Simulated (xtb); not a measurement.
**C3H5FO (SMILES CO/C=C/F): GFN1-xTB**

We compute a geometry optimisation of C3H5FO. 

The results are computed with xtb 6.7.1 later snapshot.

5 further runs of the same task are left out: 5 set aside as unsound or not needed.

## (1) Starting point

C3H5FO has 10 atoms, charge 0, and is taken as a singlet. SMILES: `CO/C=C/F`. All atoms were displaced at random from a relaxed shape. The run starts from this shape.

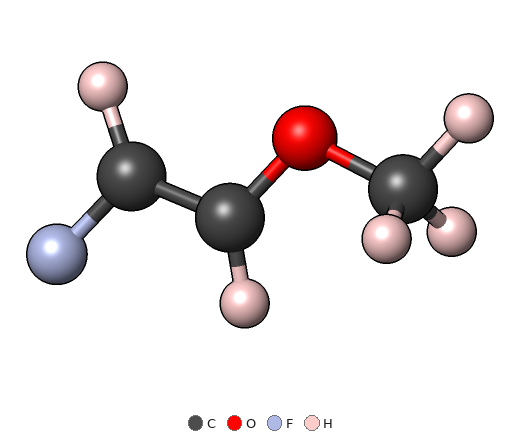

Viewed from a chosen angle; carbon dark grey, oxygen red, fluorine light blue, hydrogen pink.

## (2) A structure relaxation at GFN1-xTB

Contents of mol.xyz:

```xyz
10

C     -0.94248    -0.57616     1.20983
O     -0.28552     0.50004     0.52272
C      0.23122     0.01801    -0.59145
C      1.01039     0.99752    -1.30026
F      1.64114     0.54217    -2.37700
H     -1.52690    -0.15356     2.16171
H     -1.65481    -1.10265     0.60990
H     -0.17420    -1.21116     1.72013
H      0.51791    -0.96984    -0.78956
H      1.06768     2.12511    -1.15896
```

The run is started by

```bash
$ xtb mol.xyz --gfn 1 -o normal > run.log 2> xtb.err
```

Standard output:

```text
* xtb version 6.7.1
   ID    Z sym.   atoms
    1    6 C      1, 3, 4
    2    8 O      2
    3    9 F      5
    4    1 H      6-10

           -------------------------------------------------
          |                Calculation Setup                |
           -------------------------------------------------

          program call               : xtb mol.xyz --gfn 1 -o normal
          coordinate file            : mol.xyz
          omp threads                :                     1

           -------------------------------------------------
          |                 G F N 1 - x T B                 |
           -------------------------------------------------

      * Hamiltonian:
        H0-scaling (s, p, d)           1.850000    2.250000    2.000000
        zeta-weighting                 0.000000
      * Dispersion:
        s8                             2.400000
        a1                             0.630000
        a2                             5.000000
        s9                             0.000000
      * Repulsion:
        kExp                           1.500000
        rExp                           1.000000
      * Coulomb:
        alpha                          2.000000
        third order                    atomic
        anisotropic                    false
      * Halogen bond correction:
        rad-scale                      1.300000
        damping                        0.440000

          ...................................................
          :                      SETUP                      :
          :.................................................:
          :  # basis functions                  30          :
          :  # atomic orbitals                  30          :
          :  # shells                           20          :
          :  # electrons                        30          :
          :  # halogen bonds                     0          :
          :  max. iterations                   250          :
          :  Hamiltonian                  GFN1-xTB          :
          :  restarted?                      false          :
          :  GBSA solvation                  false          :
          :  PC potential                    false          :
          :  electronic temp.          300.0000000     K    :
          :  accuracy                    1.0000000          :
          :  -> integral cutoff          0.2500000E+02      :
          :  -> integral neglect         0.1000000E-07      :
          :  -> SCF convergence          0.1000000E-05 Eh   :
          :  -> wf. convergence          0.2000000E-04 e    :
          :  Broyden damping             0.4000000          :
          :  net charge                          0          :
          :  unpaired electrons                  0          :
          ...................................................

 iter      E             dE          RMSdq      gap      omega  full diag
   1    -18.9043060 -0.189043E+02  0.750E+00    3.91       0.0  T
   2    -18.9340984 -0.297924E-01  0.450E+00    3.78       1.0  T
   3    -18.9343002 -0.201791E-03  0.780E-01    3.74       1.0  T
[... 6 lines of this table left out ...]
  10    -18.9353805 -0.253308E-11  0.787E-06    3.76    4017.1  T

   *** convergence criteria satisfied after 10 iterations ***

         #    Occupation            Energy/Eh            Energy/eV
      -------------------------------------------------------------
         1        2.0000           -0.8498758             -23.1263
       ...           ...                  ...                  ...
         9        2.0000           -0.5616673             -15.2837
        10        2.0000           -0.5581648             -15.1884
        11        2.0000           -0.5365106             -14.5992
[... 8 lines of this table left out ...]
        20                         -0.0909315              -2.4744
       ...                                ...                  ...
        30                          0.5152591              14.0209
      -------------------------------------------------------------
                  HL-Gap            0.1382821 Eh            3.7628 eV
             Fermi-level           -0.3253392 Eh           -8.8529 eV

 SCC (total)                   0 d,  0 h,  0 min,  0.006 sec
 SCC setup                      ...        0 min,  0.000 sec (  1.371%)
 Dispersion                     ...        0 min,  0.000 sec (  0.626%)
 classical contributions        ...        0 min,  0.000 sec (  0.161%)
 integral evaluation            ...        0 min,  0.001 sec ( 21.560%)
 iterations                     ...        0 min,  0.002 sec ( 34.086%)
 molecular gradient             ...        0 min,  0.002 sec ( 39.233%)
 printout                       ...        0 min,  0.000 sec (  2.677%)

[... 3 lines left out ...]
         :: total energy             -18.807403196818 Eh    ::
[... 31 lines left out ...]
          :   energy convergence         0.5000000E-05 Eh   :
          :   grad. convergence          0.1000000E-02 Eh/α :
[... 26 lines left out ...]
 * total energy  :   -18.8074032 Eh     change       -0.3161915E-12 Eh
[... 18 lines left out ...]
 * total energy  :   -18.8375206 Eh     change       -0.3011740E-01 Eh
[... 18 lines left out ...]
 * total energy  :   -18.8419224 Eh     change       -0.4401767E-02 Eh
[... 18 lines left out ...]
 * total energy  :   -18.8426672 Eh     change       -0.7448691E-03 Eh
[... 17 lines left out ...]
 * total energy  :   -18.8428155 Eh     change       -0.1482912E-03 Eh
[... 17 lines left out ...]
 * total energy  :   -18.8428479 Eh     change       -0.3237475E-04 Eh
[... 17 lines left out ...]
 * total energy  :   -18.8428545 Eh     change       -0.6644438E-05 Eh
[... 17 lines left out ...]
 * total energy  :   -18.8428589 Eh     change       -0.4330011E-05 Eh
[... 4 lines left out ...]
   *** GEOMETRY OPTIMIZATION CONVERGED AFTER 8 ITERATIONS ***
[... 2 lines left out ...]
 total energy gain   :        -0.0354557 Eh      -22.2488 kcal/mol
[... 15 lines left out ...]
 final structure:
[... 32 lines left out ...]
          |                Final Singlepoint                |
[... 19 lines left out ...]
          :  -> SCF convergence          0.1000000E-05 Eh   :
          :  -> wf. convergence          0.2000000E-04 e    :
[... 5 lines left out ...]
 iter      E             dE          RMSdq      gap      omega  full diag
   1    -19.0000147 -0.190000E+02  0.214E-06    5.03       0.0  T
   2    -19.0000147 -0.355271E-14  0.105E-06    5.03   30023.9  T
   3    -19.0000147 -0.177636E-13  0.465E-08    5.03  100000.0  T

   *** convergence criteria satisfied after 3 iterations ***

         #    Occupation            Energy/Eh            Energy/eV
      -------------------------------------------------------------
         1        2.0000           -0.8496475             -23.1201
       ...           ...                  ...                  ...
         9        2.0000           -0.5645605             -15.3625
        10        2.0000           -0.5621059             -15.2957
        11        2.0000           -0.5431177             -14.7790
[... 8 lines of this table left out ...]
        20                         -0.0883921              -2.4053
       ...                                ...                  ...
        30                          0.5942290              16.1698
      -------------------------------------------------------------
                  HL-Gap            0.1849896 Eh            5.0338 eV
             Fermi-level           -0.3215716 Eh           -8.7504 eV

 SCC (total)                   0 d,  0 h,  0 min,  0.004 sec
 SCC setup                      ...        0 min,  0.000 sec (  1.401%)
 Dispersion                     ...        0 min,  0.000 sec (  0.538%)
 classical contributions        ...        0 min,  0.000 sec (  0.194%)
 integral evaluation            ...        0 min,  0.001 sec ( 28.783%)
 iterations                     ...        0 min,  0.000 sec ( 11.470%)
 molecular gradient             ...        0 min,  0.002 sec ( 53.917%)
 printout                       ...        0 min,  0.000 sec (  3.010%)

         :::::::::::::::::::::::::::::::::::::::::::::::::::::
         ::                     SUMMARY                     ::
         :::::::::::::::::::::::::::::::::::::::::::::::::::::
         :: total energy             -18.842858874773 Eh    ::
         :: gradient norm              0.000883637680 Eh/a0 ::
         :: HOMO-LUMO gap              5.033822043360 eV    ::
         ::.................................................::
         :: SCC energy               -19.000014735938 Eh    ::
         :: -> electrostatic           0.050012250006 Eh    ::
         :: repulsion energy           0.159546938297 Eh    ::
         :: dispersion energy         -0.002391077133 Eh    ::
         :: halogen bond corr.         0.000000000000 Eh    ::
         :: add. restraining           0.000000000000 Eh    ::
         :: total charge               0.000000000000 e     ::
         :::::::::::::::::::::::::::::::::::::::::::::::::::::

           -------------------------------------------------
          |                Property Printout                |
           -------------------------------------------------

    * Orbital Energies and Occupations

         #    Occupation            Energy/Eh            Energy/eV
      -------------------------------------------------------------
         1        2.0000           -0.8496475             -23.1201
       ...           ...                  ...                  ...
         3        2.0000           -0.7073847             -19.2489
         4        2.0000           -0.6580221             -17.9057
         5        2.0000           -0.6437272             -17.5167
[... 20 lines of this table left out ...]
        26                          0.2419670               6.5843
       ...                                ...                  ...
        30                          0.5942290              16.1698
      -------------------------------------------------------------
                  HL-Gap            0.1849896 Eh            5.0338 eV
             Fermi-level           -0.3215716 Eh           -8.7504 eV

  Mulliken/CM5 charges         n(s)   n(p)   n(d)
     1      0.17315  0.05227   0.972  2.854  0.000
     2     -0.42256 -0.51718   1.677  4.746  0.000
     3      0.18337  0.15647   0.997  2.820  0.000
[... 6 lines of this table left out ...]
    10      0.04478  0.10373   0.955  0.000  0.000

Wiberg/Mayer (AO) data.
largest (>0.10) Wiberg bond orders for each atom

 ---------------------------------------------------------------------------
     #   Z sym  total        # sym  WBO       # sym  WBO       # sym  WBO
 ---------------------------------------------------------------------------
     1   6      3.907 --     6      0.983     7      0.982     8      0.982
                             2      0.936
     2   8      2.126 --     3      1.022     1      0.936
     3   6      3.911 --     4      1.828     2      1.022     9      0.963
     4   6      3.846 --     3      1.828    10      0.966     5      0.937
[... 5 lines of this table left out ...]
    10   1      1.007 --     4      0.966
 ---------------------------------------------------------------------------

Topologies differ in total number of bonds
Writing topology from bond orders to xtbtopo.mol

 dipole moment from electron density (au)
     X       Y       Z
  -0.5544  -0.6623   0.6954  total (Debye):    2.818

           -------------------------------------------------
          |                Geometry Summary                 |
           -------------------------------------------------

      molecular mass/u    :       76.0697195
   center of mass at/Å    :        0.3975506       0.3070963      -0.5472987
  moments of inertia/u·Å² :        0.1630943E+02   0.2311985E+03   0.2442833E+03
rotational constants/cm⁻¹ :        0.1033613E+01   0.7291411E-01   0.6900852E-01

 * 8 selected distances

     #   Z          #   Z                                           value/Å
     1   6          2   8                                         1.4139370 (max)
     2   8          3   6                                         1.3653888
     3   6          4   6                                         1.3239615
     1   6          6   1                                         1.0913717
     1   6          7   1                                         1.0967552
     1   6          8   1                                         1.0971826
     3   6          9   1                                         1.0875647
     4   6         10   1                                         1.0810662 (min)

 * 3 distinct bonds (by element types)

   Z      Z             #   av. dist./Å        max./Å        min./Å
   1 H    6 C           5     1.0907881     1.0971826     1.0810662
   6 C    6 C           1     1.3239615     1.3239615     1.3239615
   6 C    8 O           2     1.3896629     1.4139370     1.3653888

optimized geometry written to: xtbopt.xyz

           -------------------------------------------------
          | TOTAL ENERGY              -18.842858874773 Eh   |
          | GRADIENT NORM               0.000883637680 Eh/α |
          | HOMO-LUMO GAP               5.033822043360 eV   |
           -------------------------------------------------

------------------------------------------------------------------------
------------------------------------------------------------------------
 total:
 * wall-time:     0 d,  0 h,  0 min,  0.052 sec
 *  cpu-time:     0 d,  0 h,  0 min,  0.052 sec
 * ratio c/w:     1.000 speedup
 SCF:
 * wall-time:     0 d,  0 h,  0 min,  0.006 sec
 *  cpu-time:     0 d,  0 h,  0 min,  0.006 sec
 * ratio c/w:     0.999 speedup
 ANC optimizer:
 * wall-time:     0 d,  0 h,  0 min,  0.041 sec
 *  cpu-time:     0 d,  0 h,  0 min,  0.041 sec
 * ratio c/w:     1.000 speedup
```

Standard error:

```text
normal termination of xtb
```

It also wrote xtbopt.xyz:

```text
10
 energy: -18.842858874773 gnorm: 0.000883637680 xtb: 6.7.1
C           -0.95062977308632       -0.57001886355053        1.27347398836290
O           -0.32237382270452        0.45998552435422        0.53617970394156
C            0.39217139181787        0.08338338398419       -0.56467548718432
C            0.99360319133907        0.99404937114744       -1.31423593720364
F            1.68995620908879        0.59537523068055       -2.39107726341536
H           -1.48575660439529       -0.08564991026447        2.09208135361267
H           -1.66349730896802       -1.12465640284134        0.65132547578513
H           -0.21245221114315       -1.26939073881456        1.68552044962856
H            0.44275271525025       -0.97897346563280       -0.79191171434231
H            1.00065621280132        2.06537587093729       -1.16962056918519
```

It took 0.067 s on 1 thread of Arm Neoverse V1, shared host.

Step by step:

```csv
step,energy from the first frame kept (eV)
0,0.0000
1,-0.8195
2,-0.9393
3,-0.9596
4,-0.9636
5,-0.9645
6,-0.9647
7,-0.9648
```

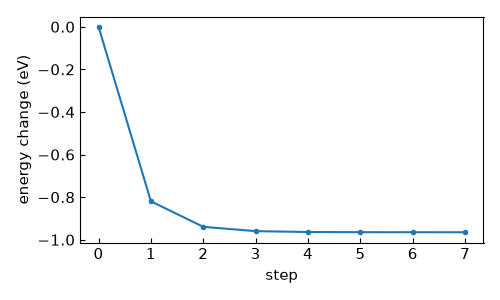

Energy along the run.

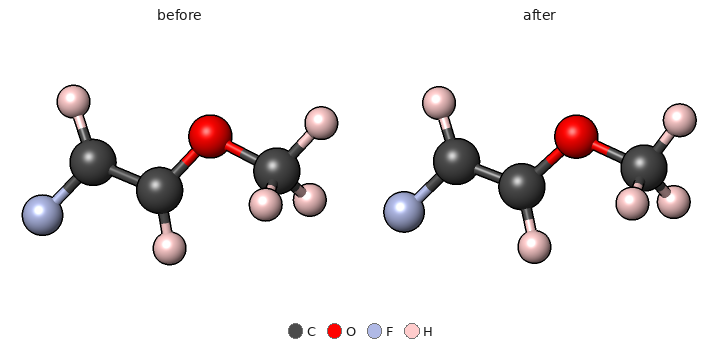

Before and after, at one scale.

After the run. Bond lengths: C1–O2 1.414 Å, O2–C3 1.365 Å, C3–C4 1.324 Å, C4–F5 1.343 Å, C1–H6 1.091 Å, C1–H7 1.097 Å, C1–H8 1.097 Å, C3–H9 1.088 Å, C4–H10 1.081 Å. Some angles: C1–O2–C3 116.9°, O2–C3–C4 120.3°, C3–C4–F5 119.0°, O2–C1–H6 106.6°, O2–C1–H7 111.2°, O2–C1–H8 111.2°, O2–C3–H9 117.5°, C4–C3–H9 122.2°, C3–C4–H10 127.5°, F5–C4–H10 113.5°.

## (3) Summary of results

Level: GFN1-xTB.

| quantity | value |
| --- | --- |
| total energy at the end | -18.84286 Eh |
| dipole moment | 2.82 D |
| HOMO energy | -11.27 eV |
| LUMO energy | -6.23 eV |
| HOMO–LUMO gap | 5.03 eV |
| dispersion energy | -6.28 kJ/mol |

In words: At the final geometry: Bond lengths: C1–O2 1.414 Å, O2–C3 1.365 Å, C3–C4 1.324 Å, C4–F5 1.343 Å, C1–H6 1.091 Å, C1–H7 1.097 Å, C1–H8 1.097 Å, C3–H9 1.088 Å, C4–H10 1.081 Å. Some angles: C1–O2–C3 116.9°, O2–C3–C4 120.3°, C3–C4–F5 119.0°, O2–C1–H6 106.6°, O2–C1–H7 111.2°, O2–C1–H8 111.2°, O2–C3–H9 117.5°, C4–C3–H9 122.2°, C3–C4–H10 127.5°, F5–C4–H10 113.5°. The optimisation took 8 steps and changed the energy by -0.965 eV.
